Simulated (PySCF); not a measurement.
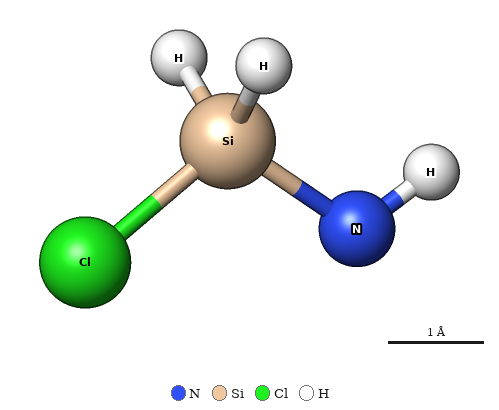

*The starting structure (ball-and-stick view, seen at a tilt).*

Bond lengths as drawn: Cl–Si 2.04 Å, H–N 1.02 Å, H–Si 1.48 Å and N–Si 1.74 Å.

**SiNH3Cl: geometry relaxation**

SiNH3Cl, multiplicity 2, SMILES [NH][SiH2]Cl, computed with HF/cc-pVDZ, UHF (PySCF 2.14.0).

The geometry comes from this level: PBE0-D4/def2-TZVP.

### Output
```
#|     Arguments passed to driver run_optimizer():      |#
convergence_set           GAU_TIGHT
customengine              <pyscf.geomopt.geometric_solver.PySCFEngine object>
maxiter                   60
----------------------------------------------------------
Custom engine selected.
Bonds will be generated from interatomic distances less than 1.20 times sum of covalent radii
18 internal coordinates being used (instead of 18 Cartesians)
Internal coordinate system (atoms numbered from 1):
Distance 1-2
Distance 1-4
Distance 2-3
Distance 2-5
Distance 2-6
Angle 2-1-4
Angle 1-2-3
Angle 1-2-5
Angle 1-2-6
Angle 3-2-5
Angle 3-2-6
Angle 5-2-6
Dihedral 4-1-2-3
Dihedral 4-1-2-5
Dihedral 4-1-2-6
Translation-X 1-6
Translation-Y 1-6
Translation-Z 1-6
Rotation-A 1-6
Rotation-B 1-6
Rotation-C 1-6
<class 'geometric.internal.Distance'> : 5
<class 'geometric.internal.Angle'> : 7
<class 'geometric.internal.Dihedral'> : 3
<class 'geometric.internal.TranslationX'> : 1
<class 'geometric.internal.TranslationY'> : 1
<class 'geometric.internal.TranslationZ'> : 1
<class 'geometric.internal.RotationA'> : 1
<class 'geometric.internal.RotationB'> : 1
<class 'geometric.internal.RotationC'> : 1
> ===== Optimization Info: ====
> Job type: Energy minimization
> Maximum number of optimization cycles: 60
> Initial / maximum trust radius (Angstrom): 0.100 / 0.300
> Convergence Criteria:
> Will converge when all 5 criteria are reached:
>  |Delta-E| < 1.00e-06
>  RMS-Grad  < 1.00e-05
>  Max-Grad  < 1.50e-05
>  RMS-Disp  < 4.00e-05
>  Max-Disp  < 6.00e-05
> === End Optimization Info ===

Geometry optimization cycle 1
Cartesian coordinates (Angstrom)
 Atom        New coordinates             dX        dY        dZ
   N  -1.120700  -0.619300  -0.515800    0.000000  0.000000  0.000000
  Si   0.327700   0.083100   0.143100   -0.000000  0.000000  0.000000
  Cl   1.532200  -1.405400   0.854900   -0.000000  0.000000  0.000000
   H  -1.761400   0.086800  -0.887700    0.000000  0.000000  0.000000
   H   1.072900   0.808700  -0.916500    0.000000  0.000000  0.000000
   H  -0.008600   0.982100   1.275900    0.000000  0.000000  0.000000

WARN: Mole.unit (angstrom) is changed to Bohr

WARN: HOMO -0.242522290689461 >= LUMO -0.242522290689461

converged SCF energy = -804.652396356314  <S^2> = 0.75789979  2S+1 = 2.0078843
--------------- UHF_Scanner gradients ---------------
         x                y                z
0 N     0.0151967501     0.0007266877     0.0074387274
1 Si    -0.0033987594    -0.0176936751    -0.0002697776
2 Cl    -0.0079147947     0.0100236802    -0.0046992316
3 H    -0.0038383452     0.0049637068    -0.0022858872
4 H     0.0006295333     0.0008855328    -0.0014092613
5 H    -0.0006743842     0.0010940676     0.0012254304
----------------------------------------------
cycle 1: E = -804.652396356  dE = -804.652  norm(grad) = 0.0291138
Step    0 : Gradient = 1.189e-02/1.802e-02 (rms/max) Energy = -804.6523963563
Hessian Eigenvalues: 2.30000e-02 5.00000e-02 5.00000e-02 ... 3.01139e-01 3.15411e-01 4.37973e-01

Geometry optimization cycle 2
Cartesian coordinates (Angstrom)
 Atom        New coordinates             dX        dY        dZ
   N  -1.136719  -0.618663  -0.523758   -0.016019  0.000637 -0.007958
  Si   0.330787   0.093159   0.143811    0.003087  0.010059  0.000711
  Cl   1.544241  -1.417908   0.861854    0.012041 -0.012508  0.006954
   H  -1.776478   0.077272  -0.894386   -0.015078 -0.009528 -0.006686
   H   1.078923   0.814695  -0.909075    0.006023  0.005995  0.007425
   H   0.001347   0.987445   1.275454    0.009947  0.005345 -0.000446
converged SCF energy = -804.65317964006  <S^2> = 0.75794731  2S+1 = 2.0079316
--------------- UHF_Scanner gradients ---------------
         x                y                z
0 N     0.0005441503     0.0020170017     0.0001092413
1 Si     0.0014619043    -0.0051759446     0.0011300323
2 Cl    -0.0018707342     0.0029517458    -0.0011565215
3 H     0.0001407439    -0.0006686797     0.0001223953
4 H    -0.0001757017     0.0004438636    -0.0000252329
5 H    -0.0001003626     0.0004320131    -0.0001799146
----------------------------------------------
cycle 2: E = -804.65317964  dE = -0.000783284  norm(grad) = 0.00700503
Step    1 : Displace = 1.527e-02/1.905e-02 (rms/max) Trust = 1.000e-01 (=) Grad = 2.860e-03/5.496e-03 (rms/max) E (change) = -804.6531796401 (-7.833e-04) Quality = 1.150
Hessian Eigenvalues: 2.30000e-02 5.00000e-02 5.00000e-02 ... 2.56529e-01 3.25299e-01 4.53556e-01

Geometry optimization cycle 3
Cartesian coordinates (Angstrom)
 Atom        New coordinates             dX        dY        dZ
   N  -1.137279  -0.621558  -0.523808   -0.000559 -0.002896 -0.000049
  Si   0.329820   0.100571   0.142749   -0.000967  0.007412 -0.001063
  Cl   1.542907  -1.422398   0.861556   -0.001334 -0.004491 -0.000298
   H  -1.777749   0.074241  -0.894778   -0.001272 -0.003031 -0.000392
   H   1.082030   0.816031  -0.910302    0.003107  0.001337 -0.001227
   H   0.002372   0.989113   1.278483    0.001025  0.001669  0.003029
converged SCF energy = -804.653240409707  <S^2> = 0.75796049  2S+1 = 2.0079447
--------------- UHF_Scanner gradients ---------------
         x                y                z
0 N    -0.0004459112     0.0004228808    -0.0002533419
1 Si     0.0006615765    -0.0007891377     0.0003883102
2 Cl    -0.0003696004     0.0005413132    -0.0002250628
3 H     0.0001883430    -0.0003678206     0.0001220399
4 H    -0.0000312337     0.0000986354     0.0000125413
5 H    -0.0000031742     0.0000941289    -0.0000444868
----------------------------------------------
cycle 3: E = -804.65324041  dE = -6.07696e-05  norm(grad) = 0.00152994
Step    2 : Displace = 4.558e-03/7.548e-03 (rms/max) Trust = 1.414e-01 (+) Grad = 6.246e-04/1.101e-03 (rms/max) E (change) = -804.6532404097 (-6.077e-05) Quality = 1.156
Hessian Eigenvalues: 2.30000e-02 5.00000e-02 5.00000e-02 ... 2.49778e-01 3.27892e-01 4.51138e-01

Geometry optimization cycle 4
Cartesian coordinates (Angstrom)
 Atom        New coordinates             dX        dY        dZ
   N  -1.136950  -0.622119  -0.523601    0.000329 -0.000560  0.000207
  Si   0.329333   0.101855   0.142408   -0.000486  0.001283 -0.000340
  Cl   1.542951  -1.423143   0.861637    0.000045 -0.000745  0.000081
   H  -1.777411   0.074416  -0.894626    0.000339  0.000175  0.000152
   H   1.082189   0.815910  -0.910906    0.000159 -0.000121 -0.000604
   H   0.001987   0.989081   1.278987   -0.000385 -0.000032  0.000505
converged SCF energy = -804.653242799601  <S^2> = 0.75796183  2S+1 = 2.007946
--------------- UHF_Scanner gradients ---------------
         x                y                z
0 N    -0.0000837294    -0.0000318007    -0.0000387671
1 Si     0.0001493722     0.0000037612     0.0000733120
2 Cl    -0.0000482138     0.0000300776    -0.0000261517
3 H    -0.0000043542    -0.0000176880    -0.0000007615
4 H    -0.0000133884     0.0000089395     0.0000100792
5 H     0.0000003137     0.0000067104    -0.0000177109
----------------------------------------------
cycle 4: E = -804.6532428  dE = -2.38989e-06  norm(grad) = 0.000205404
Step    3 : Displace = 8.169e-04/1.414e-03 (rms/max) Trust = 2.000e-01 (+) Grad = 8.386e-05/1.664e-04 (rms/max) E (change) = -804.6532427996 (-2.390e-06) Quality = 1.067
Hessian Eigenvalues: 2.30000e-02 5.00000e-02 5.00000e-02 ... 2.42109e-01 3.16331e-01 4.51194e-01

Geometry optimization cycle 5
Cartesian coordinates (Angstrom)
 Atom        New coordinates             dX        dY        dZ
   N  -1.136955  -0.622085  -0.523606   -0.000006  0.000034 -0.000005
  Si   0.329176   0.101821   0.142334   -0.000157 -0.000034 -0.000074
  Cl   1.543154  -1.423040   0.861729    0.000203  0.000103  0.000092
   H  -1.777278   0.074628  -0.894577    0.000133  0.000213  0.000049
   H   1.082145   0.815745  -0.911024   -0.000044 -0.000165 -0.000117
   H   0.001858   0.988930   1.279044   -0.000129 -0.000151  0.000057
converged SCF energy = -804.653242853428  <S^2> = 0.75796116  2S+1 = 2.0079454
--------------- UHF_Scanner gradients ---------------
         x                y                z
0 N    -0.0000146235    -0.0000191270    -0.0000056677
1 Si     0.0000257793     0.0000112041     0.0000118018
2 Cl    -0.0000104669    -0.0000008705    -0.0000051025
3 H    -0.0000003240     0.0000010982    -0.0000002684
4 H    -0.0000010018     0.0000039938     0.0000013007
5 H     0.0000006371     0.0000037014    -0.0000020638
----------------------------------------------
cycle 5: E = -804.653242853  dE = -5.38276e-08  norm(grad) = 4.14239e-05
Step    4 : Displace = 2.015e-04/2.564e-04 (rms/max) Trust = 2.828e-01 (+) Grad = 1.691e-05/3.049e-05 (rms/max) E (change) = -804.6532428534 (-5.383e-08) Quality = 1.212
Hessian Eigenvalues: 2.30000e-02 5.00000e-02 5.00000e-02 ... 2.21775e-01 3.09664e-01 4.51991e-01

Geometry optimization cycle 6
Cartesian coordinates (Angstrom)
 Atom        New coordinates             dX        dY        dZ
   N  -1.136976  -0.622032  -0.523621   -0.000021  0.000053 -0.000015
  Si   0.329138   0.101773   0.142319   -0.000039 -0.000048 -0.000015
  Cl   1.543271  -1.422967   0.861781    0.000116  0.000072  0.000052
   H  -1.777265   0.074721  -0.894578    0.000013  0.000093 -0.000001
   H   1.082119   0.815658  -0.911054   -0.000025 -0.000087 -0.000030
   H   0.001813   0.988848   1.279053   -0.000044 -0.000083  0.000009
converged SCF energy = -804.653242858091  <S^2> = 0.75796094  2S+1 = 2.0079452
--------------- UHF_Scanner gradients ---------------
         x                y                z
0 N     0.0000028780    -0.0000037727     0.0000017376
1 Si    -0.0000024461     0.0000006644    -0.0000012696
2 Cl     0.0000000029    -0.0000014952     0.0000001066
3 H    -0.0000009350     0.0000026625    -0.0000006883
4 H    -0.0000000793     0.0000010337     0.0000007381
5 H     0.0000005796     0.0000009072    -0.0000006245
----------------------------------------------
cycle 6: E = -804.653242858  dE = -4.66309e-09  norm(grad) = 6.88656e-06
Step    5 : Displace = 9.642e-05/1.470e-04 (rms/max) Trust = 3.000e-01 (+) Grad = 2.811e-06/5.053e-06 (rms/max) E (change) = -804.6532428581 (-4.663e-09) Quality = 1.099
Hessian Eigenvalues: 2.29999e-02 4.99976e-02 5.00000e-02 ... 2.24131e-01 3.17345e-01 4.52537e-01

Geometry optimization cycle 7
Cartesian coordinates (Angstrom)
 Atom        New coordinates             dX        dY        dZ
   N  -1.136981  -0.622020  -0.523624   -0.000004  0.000012 -0.000003
  Si   0.329139   0.101770   0.142320    0.000001 -0.000002  0.000001
  Cl   1.543281  -1.422958   0.861785    0.000010  0.000010  0.000005
   H  -1.777271   0.074727  -0.894581   -0.000006  0.000006 -0.000003
   H   1.082122   0.815645  -0.911060    0.000003 -0.000013 -0.000006
   H   0.001810   0.988836   1.279060   -0.000004 -0.000012  0.000007
converged SCF energy = -804.653242858216  <S^2> = 0.75796091  2S+1 = 2.0079451
--------------- UHF_Scanner gradients ---------------
         x                y                z
0 N     0.0000004457    -0.0000008018     0.0000003075
1 Si    -0.0000005239    -0.0000000723    -0.0000002676
2 Cl    -0.0000000257    -0.0000003863     0.0000000072
3 H    -0.0000000879     0.0000004670    -0.0000000979
4 H     0.0000000722     0.0000004118     0.0000000855
5 H     0.0000001195     0.0000003817    -0.0000000347
----------------------------------------------
cycle 7: E = -804.653242858  dE = -1.24942e-10  norm(grad) = 1.41985e-06
```

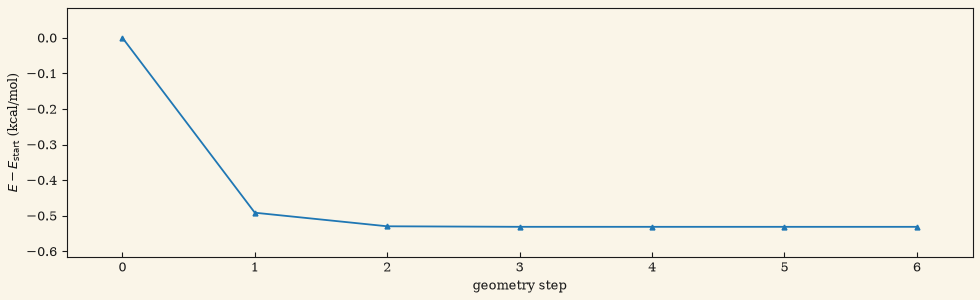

*Progress of the relaxation, step by step (steps are counted from 0).*

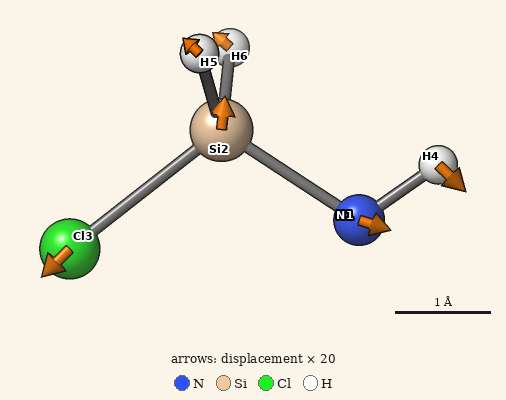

*The starting structure with the displacements as orange arrows, magnified 20 times (ball-and-stick view, seen on its broad side). The two geometries are laid on each other by the best rigid fit.*

The largest move after the best rigid fit is that of Cl3, 0.022 Å. Largest moves by element: Cl 0.022 Å, H 0.021 Å, Si 0.019 Å, N 0.018 Å. Distances before and after: Si2–Cl3 2.043 → 2.078 Å, N1–Si2 1.739 → 1.765 Å, N1–H4 1.023 → 1.016 Å, Si2–H5 1.485 → 1.479 Å. After 6 geometry steps the energy has fallen by 0.53 kcal/mol. The largest force component goes from 0.91 to under 0.0001 eV/Å. (Atoms are counted from 1 in the order of the input.)

```
Step    6 : Displace = 1.208e-05/1.648e-05 (rms/max) Trust = 3.000e-01 (=) Grad = 5.797e-07/9.675e-07 (rms/max) E (change) = -804.6532428582 (-1.249e-10) Quality = 1.406
Hessian Eigenvalues: 2.29999e-02 4.99976e-02 5.00000e-02 ... 2.24131e-01 3.17345e-01 4.52537e-01
Converged! =D

converged: True
N          -1.13698085       -0.62202018       -0.52362411
Si          0.32913898        0.10177022        0.14231952
Cl          1.54328063       -1.42295792        0.86178548
H          -1.77727058        0.07472717       -0.89458084
H           1.08212216        0.81564479       -0.91106015
H           0.00180967        0.98883592        1.27906010

WARN: HOMO -0.241530514141895 >= LUMO -0.241530514141895

converged SCF energy = -804.653242858214  <S^2> = 0.75796049  2S+1 = 2.0079447
Final energy -804.6532428582143
```

### Trajectory as extended XYZ (Å, eV, eV/Å), 7 frames, from step=0 to step=6
```
6
Properties=species:S:1:pos:R:3:forces:R:3 step=0 energy=-21895.70715
N    -1.1207   -0.6193   -0.5158   -0.7814  -0.0374  -0.3825
Si    0.3277    0.0831    0.1431    0.1748   0.9098   0.0139
Cl    1.5322   -1.4054    0.8549    0.4070  -0.5154   0.2416
H    -1.7614    0.0868   -0.8877    0.1974  -0.2552   0.1175
H     1.0729    0.8087   -0.9165   -0.0324  -0.0455   0.0725
H    -0.0086    0.9821    1.2759    0.0347  -0.0563  -0.0630
6
Properties=species:S:1:pos:R:3:forces:R:3 step=1 energy=-21895.72847
N    -1.1367   -0.6187   -0.5238   -0.0280  -0.1037  -0.0056
Si    0.3308    0.0932    0.1438   -0.0752   0.2662  -0.0581
Cl    1.5442   -1.4179    0.8619    0.0962  -0.1518   0.0595
H    -1.7765    0.0773   -0.8944   -0.0072   0.0344  -0.0063
H     1.0789    0.8147   -0.9091    0.0090  -0.0228   0.0013
H     0.0013    0.9874    1.2755    0.0052  -0.0222   0.0093
6
Properties=species:S:1:pos:R:3:forces:R:3 step=2 energy=-21895.73012
N    -1.1373   -0.6216   -0.5238    0.0229  -0.0217   0.0130
Si    0.3298    0.1006    0.1427   -0.0340   0.0406  -0.0200
Cl    1.5429   -1.4224    0.8616    0.0190  -0.0278   0.0116
H    -1.7777    0.0742   -0.8948   -0.0097   0.0189  -0.0063
H     1.0820    0.8160   -0.9103    0.0016  -0.0051  -0.0006
H     0.0024    0.9891    1.2785    0.0002  -0.0048   0.0023
6
Properties=species:S:1:pos:R:3:forces:R:3 step=3 energy=-21895.73018
N    -1.1369   -0.6221   -0.5236    0.0043   0.0016   0.0020
Si    0.3293    0.1019    0.1424   -0.0077  -0.0002  -0.0038
Cl    1.5430   -1.4231    0.8616    0.0025  -0.0015   0.0013
H    -1.7774    0.0744   -0.8946    0.0002   0.0009   0.0000
H     1.0822    0.8159   -0.9109    0.0007  -0.0005  -0.0005
H     0.0020    0.9891    1.2790    0.0000  -0.0003   0.0009
6
Properties=species:S:1:pos:R:3:forces:R:3 step=4 energy=-21895.73019
N    -1.1370   -0.6221   -0.5236    0.0008   0.0010   0.0003
Si    0.3292    0.1018    0.1423   -0.0013  -0.0006  -0.0006
Cl    1.5432   -1.4230    0.8617    0.0005   0.0000   0.0003
H    -1.7773    0.0746   -0.8946    0.0000  -0.0001   0.0000
H     1.0821    0.8157   -0.9110    0.0001  -0.0002  -0.0001
H     0.0019    0.9889    1.2790    0.0000  -0.0002   0.0001
6
Properties=species:S:1:pos:R:3:forces:R:3 step=5 energy=-21895.73019
N    -1.1370   -0.6220   -0.5236   -0.0001   0.0002  -0.0001
Si    0.3291    0.1018    0.1423    0.0001   0.0000   0.0001
Cl    1.5433   -1.4230    0.8618    0.0000   0.0001   0.0000
H    -1.7773    0.0747   -0.8946    0.0000  -0.0001   0.0000
H     1.0821    0.8157   -0.9111    0.0000  -0.0001   0.0000
H     0.0018    0.9888    1.2791    0.0000   0.0000   0.0000
6
Properties=species:S:1:pos:R:3:forces:R:3 step=6 energy=-21895.73019
N    -1.1370   -0.6220   -0.5236    0.0000   0.0000   0.0000
Si    0.3291    0.1018    0.1423    0.0000   0.0000   0.0000
Cl    1.5433   -1.4230    0.8618    0.0000   0.0000   0.0000
H    -1.7773    0.0747   -0.8946    0.0000   0.0000   0.0000
H     1.0821    0.8156   -0.9111    0.0000   0.0000   0.0000
H     0.0018    0.9888    1.2791    0.0000   0.0000   0.0000
```

The run was set up as follows.

### Input (run.py)
```python
from pyscf import gto, scf
from pyscf.geomopt.geometric_solver import kernel as optimise

molecule = gto.Mole()
molecule.atom = [
    ('N', (-1.120700, -0.619300, -0.515800)),
    ('Si', (0.327700, 0.083100, 0.143100)),
    ('Cl', (1.532200, -1.405400, 0.854900)),
    ('H', (-1.761400, 0.086800, -0.887700)),
    ('H', (1.072900, 0.808700, -0.916500)),
    ('H', (-0.008600, 0.982100, 1.275900)),
]
molecule.basis = 'cc-pvdz'
molecule.max_memory = 1860
molecule.charge = 0
molecule.spin = 1
molecule.verbose = 3
molecule.build()

mf = scf.UHF(molecule)
mf.conv_tol = 1e-10
converged, mol_eq = optimise(mf, maxsteps=60, convergence_set='GAU_TIGHT')
print('converged:', converged)
print(mol_eq.tostring())

mf.reset(mol_eq)
molecule = mol_eq
mf.kernel()
if not mf.converged:
    mf = mf.newton().run(mf.mo_coeff, mf.mo_occ)
energy = mf.e_tot
print('Final energy', energy)
```

Launch command:
```bash
OMP_NUM_THREADS=1 python run.py
```

### Summary

```json
{"quantity": "outcome", "value": "converged"}
{"quantity": "total energy", "value": "−804.653243 hartree"}
{"quantity": "basis functions", "value": "65"}
{"quantity": "⟨S²⟩", "value": "0.758"}
{"quantity": "dipole moment", "value": "3.07 D"}
{"quantity": "hardware", "value": "1 thread of Arm Neoverse V1, 24 GiB of memory available, shared host"}
{"quantity": "wall time", "value": "21 s"}
{"quantity": "peak memory", "value": "0.15 GiB"}
```
